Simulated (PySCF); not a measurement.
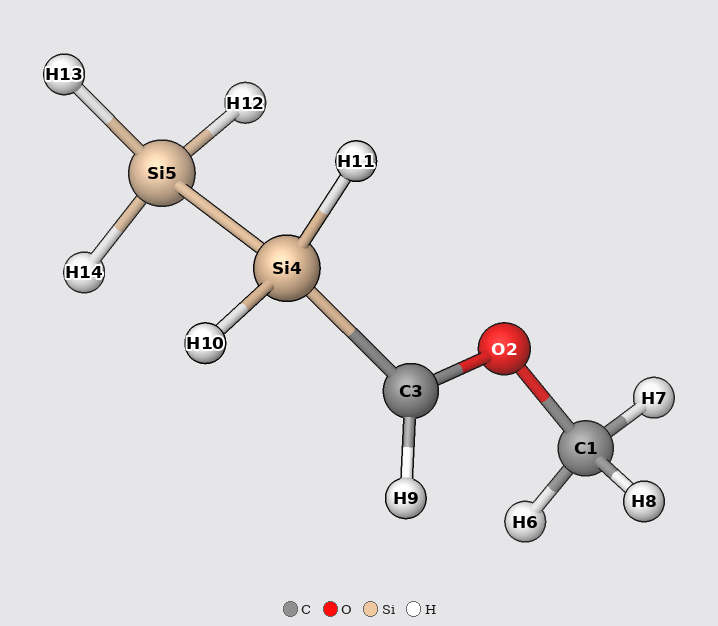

The species is neutral and a spin doublet. The computed structure is the end point of a GFN2-xTB optimisation. No frequency run is at hand to confirm it as a minimum. Method: UKS B3LYP, pcH-1 on C H O Si, non-relativistic (PySCF 2.14.0). Fermi-contact and spin-dipolar terms alone, no spin-orbit part.

Which nucleus has the largest dipolar (anisotropic) hyperfine coupling?

Answer. 13C at C3: principal values −66.8, −65.4, 132.2 MHz.

List the isotropic and dipolar parts for the nuclei with the largest dipolar parts, one of each equivalent set.

```
atom  isotope  a_iso (MHz)   dipolar part (MHz)
  C3      13C         79.6  −66.8, −65.4, 132.2
  O2      17O        −25.2    −71.7, 34.5, 37.3
  H9       1H        −51.0     −31.8, 0.2, 31.6
 Si5     29Si        −56.8       −9.6, 4.5, 5.1
  H8       1H         15.9      −3.6, −3.3, 6.9
  H6       1H         15.4      −3.6, −3.2, 6.7
 H10       1H         −2.4      −3.5, −2.6, 6.1
  H7       1H         −1.5      −3.3, −2.6, 6.0
```

The geometry is semi-empirical. Around Si such bond lengths and angles can be off by a tenth of an ångström or more and by several degrees, and values that hang on the shape move with them.

Run time: the PySCF run behind this (14 atoms in its input) took 56 s on one thread of Arm Neoverse V1, with a peak memory of 0.84 GiB. The host was shared, so the time is rough.
